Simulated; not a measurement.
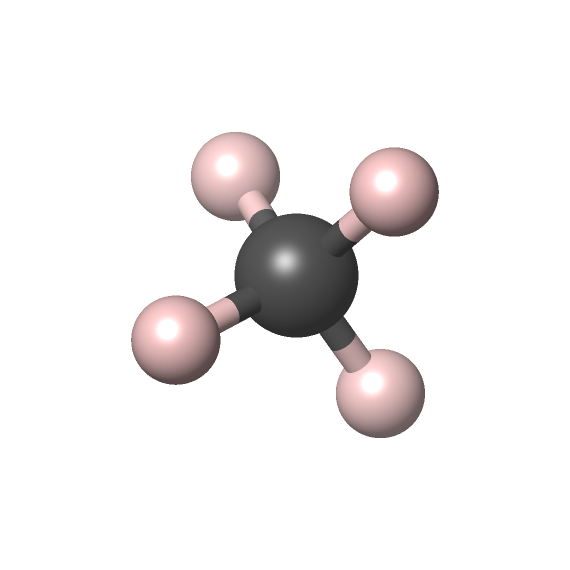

A ball-and-stick model of a molecule. Colours: hydrogen pink, carbon dark grey.

The geometry was computed by an optimisation with PBE0-D4/def2-TZVP.

Question: What is the molecular formula?

Answer: CH₄, 5 atoms: 1 carbon and 4 hydrogen.

Question: Which point group does it belong to?

Answer: Td.

The parts below concern this one geometry. Atoms keep their numbers from picture to picture.

### Vibrations

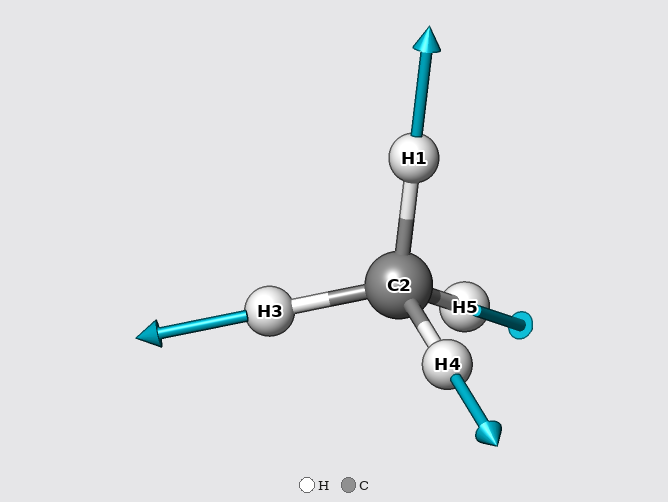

The arrows show one normal mode. Harmonic vibrations computed with RKS PBE0-D4/def2-TZVP at a stationary point of the same level.

Question: What kind of motion is it?

Answer: Mostly in-phase stretching of 4 C–H bonds.

Question: At what wavenumber does it lie?

Answer: 3046 cm⁻¹; it is mode 6 of 9 counted from the lowest.

### Electronic properties

Properties computed with RKS PBE0-D4/def2-TZVPP.

What does the calculation give?

- HOMO energy (Kohn–Sham orbital): −10.98 eV
- LUMO energy (Kohn–Sham orbital): 1.70 eV
- HOMO–LUMO gap: 12.68 eV

### Thermal motion

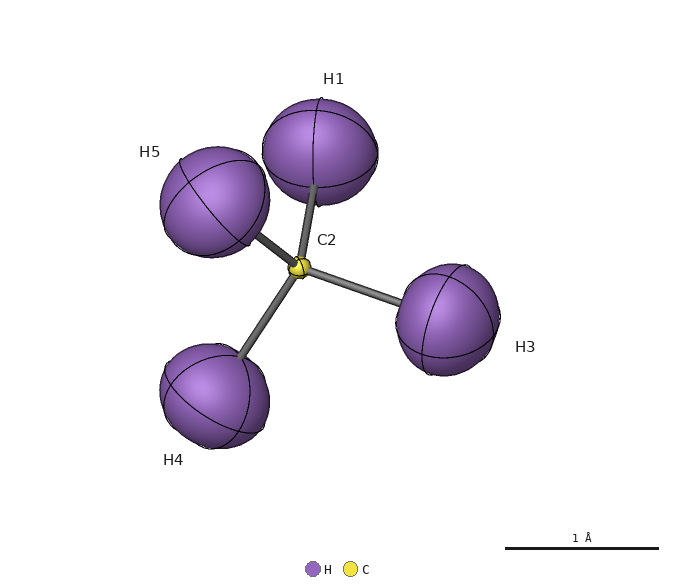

Displacement ellipsoids at the 50 % level, enlarged 3 times, from the internal vibrations of the free molecule (harmonic, no overall translation or rotation; no half-axis is drawn under 0.075 Å). Vibrations computed with RKS PBE0-D4/def2-TZVP. Temperature: 0 K (zero-point motion alone).

List U_eq and the three principal root-mean-square amplitudes for each kind of atom.

```json
{"atom": "H1, H3, H4, H5", "U_eq (Å²)": "0.0061", "rms amplitudes (Å)": "0.071, 0.081, 0.081"}
{"atom": "C2", "U_eq (Å²)": "0.00021", "rms amplitudes (Å)": "0.014, 0.014, 0.014"}
```

Wall times with 5 atoms in the input: PBE0-D4/def2-TZVPP, 0.15 s; PBE0-D4/def2-TZVP relaxation, 0.3 s; PBE0-D4/def2-TZVP vibrational analysis, 1.7 s. They ran on 4 threads of AMD EPYC 9B45. Launch command: `dft run in.yaml --threads 4 --pin off --events-out ev --progress --plain --max-ram 9574MiB`. The times give a sense of scale, and aren't a controlled comparison. The hosts were shared, and the program was a development build.
